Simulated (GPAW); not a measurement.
**Work function of Bi2Te2S quintuple layer monolayer at several levels**

Aim: the work function of both faces of Bi2Te2S quintuple layer monolayer, and its spread over functionals and bases. Where a layer proves gapped, the work function hangs on where the smearing puts the Fermi level, and the band edges take its place.

Calculated with GPAW 26.7.0; GPAW, PAW setups; layer in a repeated cell with vacuum, relaxation of atoms and in-plane cell, in the first sound run; inputs show where later runs differ.

## 1. Set-up

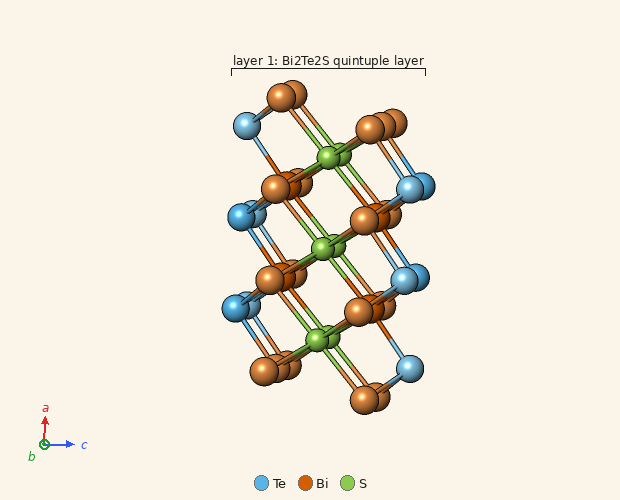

The cell as given, from the side, with the c axis across the page (tellurium blue, bismuth orange, sulfur green). 2×1×1 cells are drawn. Some periodic images of atoms are drawn too.

The cell holds 5 atoms: 2 Te, 2 Bi and 1 S. Its edges and angles: a = 4.250 Å, b = 4.250 Å, c = 21.200 Å, α = 90.0°, β = 90.0°, γ = 120.0°. Vacuum lies along c.

## 2. Relaxing the atoms

The atoms are relaxed first, since the surface dipole, and with it the work function, follows the positions of the outer layers.

File run.py:

```python
import json
import numpy as np
from ase import Atoms
from ase.filters import FrechetCellFilter
from ase.optimize import BFGS
from gpaw import GPAW, PW

slab = Atoms(
    ['Te', 'Bi', 'S', 'Bi', 'Te'],
    positions=[
        [-0.00000, 2.45374, 7.00000],
        [2.12500, 1.22687, 8.65000],
        [0.00000, 0.00000, 10.60000],
        [-0.00000, 2.45374, 12.55000],
        [2.12500, 1.22687, 14.20000]],
    cell=[[4.25, 0.0, 0.0], [-2.125, 3.68061, 0.0], [0.0, 0.0, 21.2]],
    pbc=[True, True, True])

slab.calc = GPAW(mode=PW(600), xc='PBE', kpts={'size': (9, 9, 1), 'gamma': True},
                 occupations={'name': 'fermi-dirac', 'width': 0.05}, nbands='160%',
                 convergence={'density': 1e-05}, maxiter=200,
                 symmetry={'tolerance': 1e-3}, txt='slab.txt')
result = {}
# The in-plane cell is free; stress needs a cell that repeats along all three vectors
path = []
opt = BFGS(FrechetCellFilter(slab, mask=[1, 1, 0, 0, 0, 1]), maxstep=0.2)
opt.attach(lambda: path.append((slab.get_potential_energy(), slab.positions.tolist(), slab.get_forces().tolist())))
result['relaxed'] = bool(opt.run(fmax=0.02, steps=45))
result['path'] = path
result['cell'] = slab.cell.tolist()
print('in-plane lattice', slab.cell.cellpar().round(4)[[0, 1, 5]])
energy = slab.get_potential_energy()
fermi = slab.calc.get_fermi_level()
v = slab.calc.get_electrostatic_potential().mean((0, 1)) - fermi
n = slab.calc.get_pseudo_density().mean((0, 1))
L = slab.cell[2, 2]
z = np.arange(len(v)) * L / len(v)
low, high = slab.positions[:, 2].min(), slab.positions[:, 2].max()
below, above = np.interp([low - 4.8, high + 4.8], z, v)
slopes = [np.interp(x, z, np.gradient(v, z)) for x in (low - 4.8, high + 4.8)]
eps = np.array([[slab.calc.get_eigenvalues(k, s) for k in range(len(slab.calc.get_ibz_k_points()))]
                for s in range(slab.calc.get_number_of_spins())]) - fermi
top, bottom = eps[eps < 0].max(), eps[eps > 0].min()
dipole = slab.get_dipole_moment()[2]
print(f'energy {energy:.4f} eV, Fermi level {fermi:.4f} eV, dipole {dipole:.5f} e A')
print(f'potential 4.8 A off the faces, from the Fermi level: lower {below:.4f} eV, upper {above:.4f} eV')
print(f'slope of the potential there: lower {slopes[0]:.5f}, upper {slopes[1]:.5f} eV/A')
print(f'nearest levels on the mesh: {top:.4f} and {bottom:.4f} eV')
print('magnetic moment', round(slab.get_magnetic_moment(), 3))
result.update(energy=energy, fermi=fermi, dipole=dipole, below=below, above=above, slopes=slopes, edges=[top, bottom],
              z=z.tolist(), v=v.tolist(), n=n.tolist(), positions=slab.positions.tolist(),
              forces=slab.get_forces(apply_constraint=False).tolist(), moments=slab.get_magnetic_moments().tolist())
json.dump(result, open('result.json', 'w'))
```

On the command line:

```sh
> OMP_NUM_THREADS=1 OPENBLAS_NUM_THREADS=1 python run.py
```

Output:

```text
Step          Energy          fmax
BFGS:    0      -21.009490        1.623846
BFGS:    1      -21.105781        1.273972
BFGS:    2      -21.245310        0.206818
BFGS:    3      -21.247838        0.177929
BFGS:    4      -21.252752        0.234962
BFGS:    5      -21.259268        0.246413
BFGS:    6      -21.265287        0.178268
BFGS:    7      -21.267902        0.108668
BFGS:    8      -21.268798        0.120738
BFGS:    9      -21.269823        0.119449
BFGS:   10      -21.272037        0.112736
BFGS:   11      -21.275067        0.127759
BFGS:   12      -21.277291        0.080598
BFGS:   13      -21.277971        0.022301
BFGS:   14      -21.278022        0.001804
in-plane lattice [  4.2845   4.2845 120.    ]
energy -21.2780 eV, Fermi level -0.0121 eV, dipole -0.00063 e A
potential 4.8 A off the faces, from the Fermi level: lower 4.9690 eV, upper 4.9690 eV
slope of the potential there: lower -0.00011, upper 0.00011 eV/A
nearest levels on the mesh: -0.5658 and 0.4148 eV
magnetic moment 0.0
```

Run time: 15 min. Hardware: 1 thread of Intel Xeon at 2.60GHz (Ice Lake), shared host; peak memory 0.7 GiB.

This step gave:

* dipole along the normal: -6.26e-4 e·Å
* levels nearest the Fermi level on the mesh: -0.5658, 0.4148 eV from the Fermi level

The electrostatic potential energy of an electron (without an applied field's), less the Fermi level, planar mean oscillates, so the rows of the table below give means over windows of 1.94 Å about each position, cut where the curve ends. Its maxima inside the range that stand out by 2 % of the span (Å: eV): 8.0: -3.12, 9.9: -0.942, 11.3: -0.942, 13.2: -3.12. Its minima: 7.1: -12.8, 8.8: -13.6, 10.6: -8.84, 12.4: -13.6, 14.1: -12.8.

The electrostatic potential energy of an electron (without an applied field's), less the Fermi level, planar mean by z; means over each step:

```csv
z (Å),"electrostatic potential energy of an electron (without an applied field's), less the Fermi level, planar mean (eV)"
0.97,4.97
2.91,4.97
4.85,4.71
6.79,-5.34
8.73,-7.48
10.67,-3.68
12.61,-7.65
14.55,-4.74
16.49,4.79
18.43,4.97
20.37,4.97
```

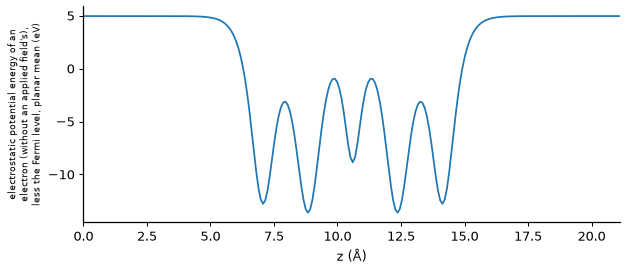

Electrostatic potential energy of an electron (without an applied field's), less the Fermi level, planar mean, plotted against z.

The pseudo valence density, planar mean oscillates, so the rows of the table below give means over windows of 2.3 Å about each position, cut where the curve ends. Its maxima inside the range that stand out by 2 % of the span (Å: e/Å³): 6.5: 0.209, 8.8: 0.929, 10.2: 0.274, 11.0: 0.274, 12.4: 0.929, 14.7: 0.209. Its minima: 7.1: 0.0812, 9.7: 0.232, 10.6: 0.237, 11.5: 0.232, 14.1: 0.0812.

The pseudo valence density, planar mean by z; means over each step:

```
z (Å)  pseudo valence density, planar mean (e/Å³)
 1.15                                           0
 3.45                                      3.2e-4
 5.75                                      0.0781
 8.05                                       0.407
10.35                                       0.270
12.65                                       0.452
14.95                                       0.105
17.25                                     0.00131
19.55                                      2.1e-6
```

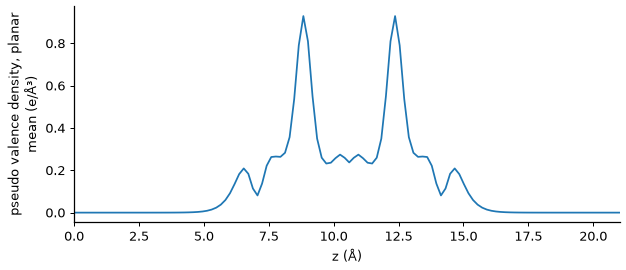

Pseudo valence density, planar mean, plotted against z.

The relaxation lowered the energy of the cell by 0.269 eV (energies extrapolated to zero smearing; the optimiser's log prints free energies). The largest force left on a free atom is 0.0018 eV/Å.

## 3. The slab's potential

The work function is the vacuum plateau of the electrostatic potential less the Fermi level; a dipole layer lets the two faces have plateaus of their own.

This step: GPAW, PAW setups; slab in vacuum (GPAW 26.7.0).

The cell differs from the one that the last finished run ended in (c 21.200 → 21.082 Å).

run.py, as its differences from that of step 2:

```diff
@@ -3,4 +3,2 @@
 from ase import Atoms
-from ase.filters import FrechetCellFilter
-from ase.optimize import BFGS
 from gpaw import GPAW, PW
@@ -10,23 +8,16 @@
     positions=[
-        [-0.00000, 2.45374, 7.00000],
-        [2.12500, 1.22687, 8.65000],
-        [0.00000, 0.00000, 10.60000],
-        [-0.00000, 2.45374, 12.55000],
-        [2.12500, 1.22687, 14.20000]],
-    cell=[[4.25, 0.0, 0.0], [-2.125, 3.68061, 0.0], [0.0, 0.0, 21.2]],
-    pbc=[True, True, True])
+        [0.00000, 2.47366, 7.00000],
+        [2.14225, 1.23683, 8.78533],
+        [0.00000, 0.00000, 10.54106],
+        [-0.00000, 2.47366, 12.29678],
+        [2.14225, 1.23683, 14.08211]],
+    cell=[[4.2845, -0.0, 0.0], [-2.14225, 3.71048, 0.0], [0.0, 0.0, 21.0821]],
+    pbc=[True, True, False])
 
-slab.calc = GPAW(mode=PW(600), xc='PBE', kpts={'size': (9, 9, 1), 'gamma': True},
+slab.calc = GPAW(mode=PW(400), xc='PBE', kpts={'size': (9, 9, 1), 'gamma': True},
                  occupations={'name': 'fermi-dirac', 'width': 0.05}, nbands='160%',
                  convergence={'density': 1e-05}, maxiter=200,
+                 poissonsolver={'dipolelayer': 'xy'},
                  symmetry={'tolerance': 1e-3}, txt='slab.txt')
 result = {}
-# The in-plane cell is free; stress needs a cell that repeats along all three vectors
-path = []
-opt = BFGS(FrechetCellFilter(slab, mask=[1, 1, 0, 0, 0, 1]), maxstep=0.2)
-opt.attach(lambda: path.append((slab.get_potential_energy(), slab.positions.tolist(), slab.get_forces().tolist())))
-result['relaxed'] = bool(opt.run(fmax=0.02, steps=45))
-result['path'] = path
-result['cell'] = slab.cell.tolist()
-print('in-plane lattice', slab.cell.cellpar().round(4)[[0, 1, 5]])
 energy = slab.get_potential_energy()
```

Output:

```text
energy -21.1596 eV, Fermi level 0.0164 eV, dipole -0.00025 e A
potential 4.8 A off the faces, from the Fermi level: lower 4.9702 eV, upper 4.9676 eV
slope of the potential there: lower -0.00015, upper 0.00015 eV/A
nearest levels on the mesh: -0.5661 and 0.4154 eV
magnetic moment 0.0
```

Run time: 38 s. Hardware: 1 thread; peak memory 0.26 GiB.

Numbers from this step:

```yaml
dipole_along_the_normal: -2.50e-4 e·Å
levels_nearest_the_fermi_level_on_the_mesh: -0.5661, 0.4154 eV from the Fermi level
upper_work_function: 4.968 eV
lower_work_function: 4.970 eV
upper_ionisation_energy: 5.534 eV
```

The electrostatic potential energy of an electron (without an applied field's), less the Fermi level, planar mean oscillates, so the rows of the table below give means over windows of 1.94 Å about each position, cut where the curve ends. Its maxima inside the range that stand out by 2 % of the span (Å: eV): 7.9: -3.11, 9.8: -0.928, 11.3: -0.929, 13.2: -3.12. Its minima: 7.0: -12.7, 8.8: -13.5, 10.5: -8.84, 12.3: -13.5, 14.1: -12.7.

The electrostatic potential energy of an electron (without an applied field's), less the Fermi level, planar mean by z; means over each step:

```csv
z (Å),"electrostatic potential energy of an electron (without an applied field's), less the Fermi level, planar mean (eV)"
0.97,4.97
2.91,4.97
4.85,4.66
6.79,-5.55
8.73,-7.41
10.67,-3.74
12.61,-7.73
14.55,-4.43
16.49,4.82
18.43,4.97
20.37,4.97
```

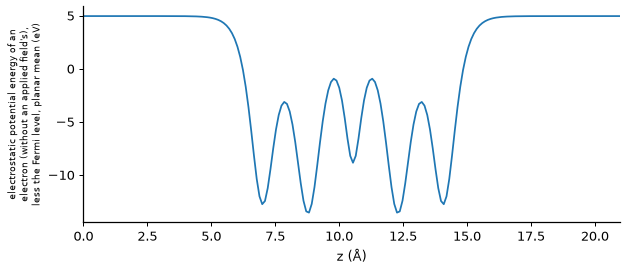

Electrostatic potential energy of an electron (without an applied field's), less the Fermi level, planar mean against z.

The pseudo valence density, planar mean oscillates, so the rows of the table below give means over windows of 2.37 Å about each position, cut where the curve ends. Its maxima inside the range that stand out by 2 % of the span (Å: e/Å³): 6.5: 0.208, 8.8: 0.922, 10.1: 0.269, 11.0: 0.269, 12.3: 0.922, 14.6: 0.208. Its minima: 6.9: 0.0959, 9.7: 0.231, 10.5: 0.237, 11.4: 0.231, 14.2: 0.0959.

Pseudo valence density, planar mean against z; means over each step:

| z (Å) | pseudo valence density, planar mean (e/Å³) |
| --- | --- |
| 1.19 | 0 |
| 3.56 | 5.5e-4 |
| 5.93 | 0.0870 |
| 8.29 | 0.437 |
| 10.67 | 0.261 |
| 13.04 | 0.412 |
| 15.41 | 0.0764 |
| 17.77 | 2.8e-4 |
| 20.14 | 0 |

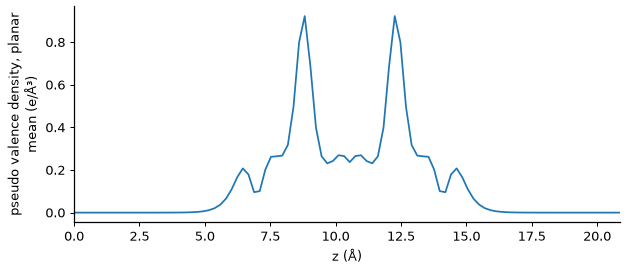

Pseudo valence density, planar mean against z.

The layer is gapped, so the Fermi level lies somewhere inside the gap, set by smearing and numerics, and these work functions are no property of the material; the band edges below the vacuum level are. The potential is flat to 1.5e-4 eV/Å where it is read, so the vacuum is wide enough.

## 4. OptPBE vdW: xc = "optPBE-vdW"

The same geometry under optPBE-vdW, to see how far the functional moves the levels against the vacuum (the van der Waals functionals take revPBE setups).

run.py, as its differences from that of step 3:

```diff
@@ -16,3 +16,3 @@
 
-slab.calc = GPAW(mode=PW(400), xc='PBE', kpts={'size': (9, 9, 1), 'gamma': True},
+slab.calc = GPAW(mode=PW(400), xc='optPBE-vdW', kpts={'size': (9, 9, 1), 'gamma': True},
                  occupations={'name': 'fermi-dirac', 'width': 0.05}, nbands='160%',
```

Output:

```text
energy -87.4856 eV, Fermi level -0.0733 eV, dipole -0.00025 e A
potential 4.8 A off the faces, from the Fermi level: lower 5.1532 eV, upper 5.1507 eV
slope of the potential there: lower -0.00024, upper 0.00024 eV/A
nearest levels on the mesh: -0.5814 and 0.4332 eV
magnetic moment 0.0
```

The job ended after 65 s (1 thread; peak memory 0.46 GiB).

Numbers from this step:

| Item | Value |
| --- | --- |
| dipole along the normal | -2.48e-4 e·Å |
| levels nearest the Fermi level on the mesh | -0.5814, 0.4332 eV from the Fermi level |
| upper work function | 5.151 eV |
| lower work function | 5.153 eV |
| upper ionisation energy | 5.732 eV |

The electrostatic potential energy of an electron (without an applied field's), less the Fermi level, planar mean oscillates, so the rows of the table below give means over windows of 1.94 Å about each position, cut where the curve ends. Its maxima inside the range that stand out by 2 % of the span (Å: eV): 7.9: -3.16, 9.8: -0.953, 11.3: -0.954, 13.2: -3.16. Its minima: 7.0: -12.7, 8.8: -13.6, 10.5: -8.85, 12.3: -13.6, 14.1: -12.7.

Electrostatic potential energy of an electron (without an applied field's), less the Fermi level, planar mean against z; means over each step:

```
z (Å)  electrostatic potential energy of an electron (without an applied field's), less the Fermi level, planar mean (eV)
 0.97                                                                                                                5.15
 2.91                                                                                                                5.15
 4.85                                                                                                                4.81
 6.79                                                                                                               -5.53
 8.73                                                                                                               -7.46
10.67                                                                                                               -3.76
12.61                                                                                                               -7.78
14.55                                                                                                               -4.40
16.49                                                                                                                4.98
18.43                                                                                                                5.15
20.37                                                                                                                5.15
```

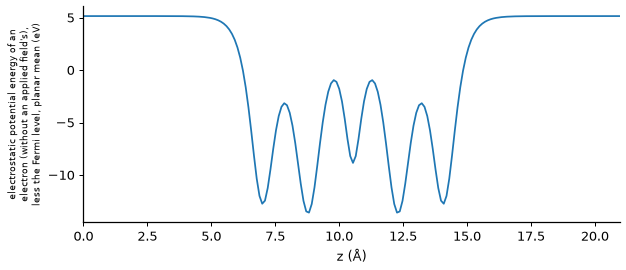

Electrostatic potential energy of an electron (without an applied field's), less the Fermi level, planar mean, plotted against z.

The pseudo valence density, planar mean oscillates, so the rows of the table below give means over windows of 2.37 Å about each position, cut where the curve ends. Its maxima inside the range that stand out by 2 % of the span (Å: e/Å³): 6.5: 0.207, 8.8: 0.923, 10.1: 0.270, 11.0: 0.270, 12.3: 0.923, 14.6: 0.207. Its minima: 6.9: 0.0960, 9.7: 0.231, 10.5: 0.237, 11.4: 0.231, 14.2: 0.0960.

The pseudo valence density, planar mean by z; means over each step:

```
z (Å)  pseudo valence density, planar mean (e/Å³)
 1.19                                      1.2e-6
 3.56                                      6.3e-4
 5.93                                      0.0871
 8.29                                       0.436
10.67                                       0.261
13.04                                       0.412
15.41                                      0.0765
17.77                                      3.3e-4
20.14                                           0
```

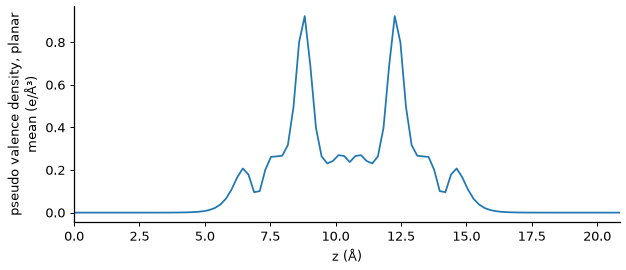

Pseudo valence density, planar mean, plotted against z.

Force by atom:

```
atom  x (eV/Å)  y (eV/Å)  z (eV/Å)   size
 Te1     0.000     0.000    -0.207  0.207
 Bi2     0.000     0.000     0.069  0.069
  S3     0.000     0.000     0.000  0.000
 Bi4     0.000     0.000    -0.069  0.069
 Te5     0.000     0.000     0.207  0.207
```

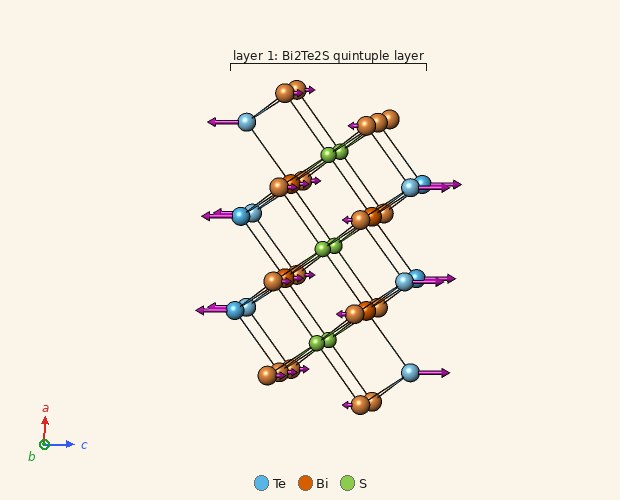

Force as arrows, the longest 0.207 eV/Å. 2×1×1 cells are drawn. Some periodic images of atoms are drawn too.

The highest filled level lies 0.581 eV under the Fermi level, so the ionisation energy from the upper face is 5.151 + 0.581 = 5.732 eV, against 5.534 eV in the base run.

## 5. Self-consistent run: xc = "RPBE"

The same geometry under RPBE, to see how far the functional moves the levels against the vacuum.

run.py, as its differences from that of step 4:

```diff
@@ -16,3 +16,3 @@
 
-slab.calc = GPAW(mode=PW(400), xc='optPBE-vdW', kpts={'size': (9, 9, 1), 'gamma': True},
+slab.calc = GPAW(mode=PW(400), xc='RPBE', kpts={'size': (9, 9, 1), 'gamma': True},
                  occupations={'name': 'fermi-dirac', 'width': 0.05}, nbands='160%',
```

Output:

```text
energy -19.5332 eV, Fermi level 0.1387 eV, dipole -0.00025 e A
potential 4.8 A off the faces, from the Fermi level: lower 4.8579 eV, upper 4.8553 eV
slope of the potential there: lower -0.00017, upper 0.00017 eV/A
nearest levels on the mesh: -0.5959 and 0.4466 eV
magnetic moment 0.0
```

Wall time 38 s (1 thread); peak memory 0.26 GiB.

This step gave:

- dipole along the normal: -2.47e-4 e·Å
- levels nearest the Fermi level on the mesh: -0.5959, 0.4466 eV from the Fermi level
- upper work function: 4.855 eV
- lower work function: 4.858 eV
- upper ionisation energy: 5.451 eV

The electrostatic potential energy of an electron (without an applied field's), less the Fermi level, planar mean oscillates, so the rows of the table below give means over windows of 1.94 Å about each position, cut where the curve ends. Its maxima inside the range that stand out by 2 % of the span (Å: eV): 7.9: -3.25, 9.8: -1.07, 11.3: -1.07, 13.2: -3.25. Its minima: 7.0: -12.9, 8.8: -13.7, 10.5: -8.99, 12.3: -13.7, 14.1: -12.9.

Table of electrostatic potential energy of an electron (without an applied field's), less the Fermi level, planar mean by z; means over each step:

```
z (Å)  electrostatic potential energy of an electron (without an applied field's), less the Fermi level, planar mean (eV)
 0.97                                                                                                                4.86
 2.91                                                                                                                4.86
 4.85                                                                                                                4.54
 6.79                                                                                                               -5.67
 8.73                                                                                                               -7.56
10.67                                                                                                               -3.88
12.61                                                                                                               -7.87
14.55                                                                                                               -4.55
16.49                                                                                                                4.70
18.43                                                                                                                4.85
20.37                                                                                                                4.86
```

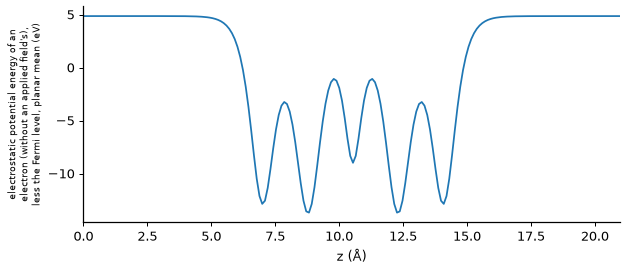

Electrostatic potential energy of an electron (without an applied field's), less the Fermi level, planar mean, plotted against z.

The highest filled level lies 0.596 eV under the Fermi level, so the ionisation energy from the upper face is 4.855 + 0.596 = 5.451 eV, against 5.534 eV in the base run.

(Continued in part 2 of 2.)

[Logs are printed without paths, hosts, clocks, repeated set-up lines and the standing remarks that a program may print on its own settings, such as how far it seeks lower states.]

[Hosts, paths, dates, database ids (printed as entryN), source tags and the programs' standing remarks are cut or masked in the printed files.]
